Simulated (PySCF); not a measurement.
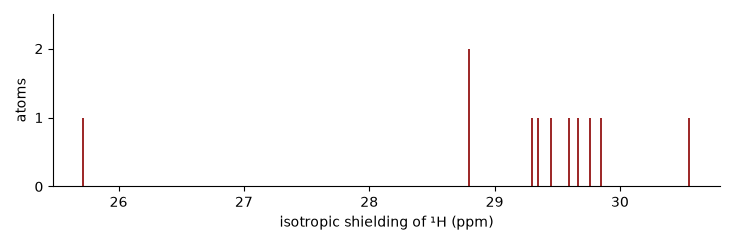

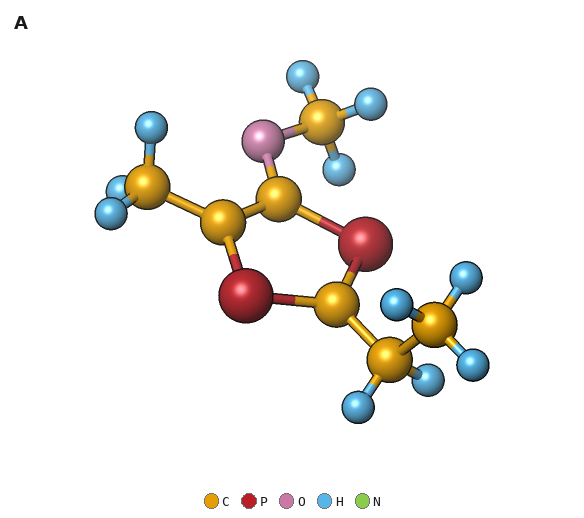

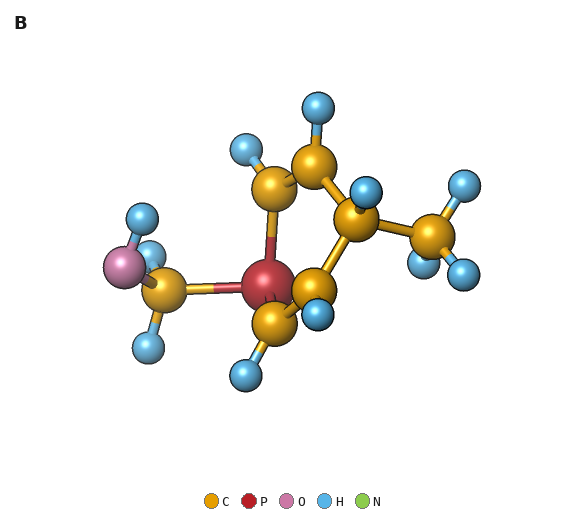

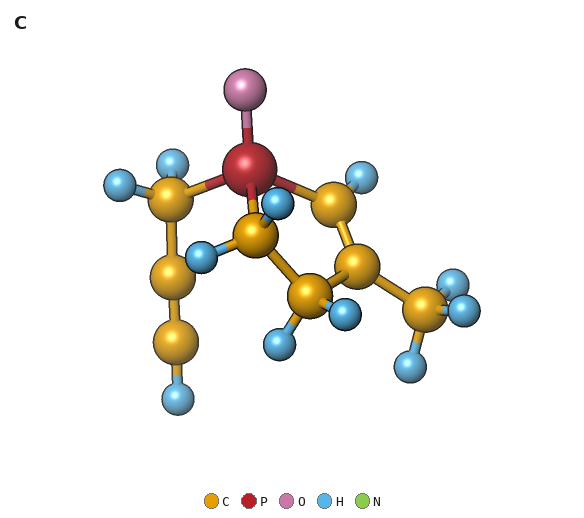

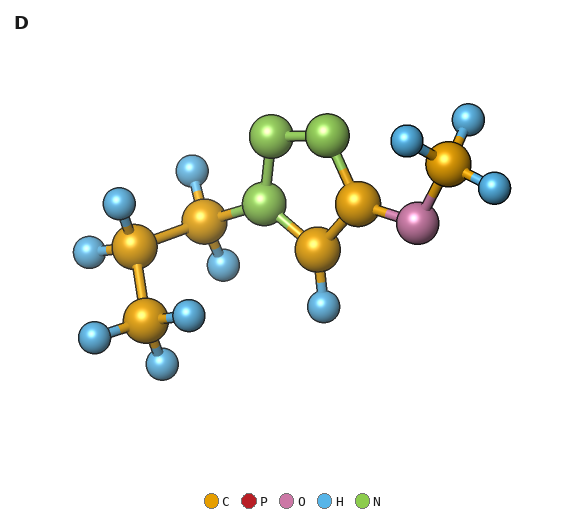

The sticks are computed shieldings of one of the molecules, for one fixed geometry (GFN2-xTB) with near-equal lines merged to their mean. Low shielding means a high chemical shift. Method: GIAO PBE0/pcSseg-1 NMR shielding, non-relativistic, gas phase (PySCF 2.14.0).

Which molecule gives this pattern?

C, `C#CC[P@]1(=O)C=C(C)CC1`. Its 11 H atoms give lines at 25.72, 28.80 (2 atoms), 29.30, 29.35, 29.45, 29.60, 29.67, 29.76, 29.85, 30.55 ppm.

The geometry is semi-empirical. Around P such bond lengths and angles can be off by a tenth of an ångström or more and by several degrees, and values that hang on the shape move with them.

Run times: 4 timed runs behind this (PBE0/pcSseg-1 NMR shielding; inputs of 20 to 21 atoms) needed 40 to 51 s of wall time each, on one thread of Arm Neoverse V2 (where recorded). Some hosts were shared, so the times are rough.
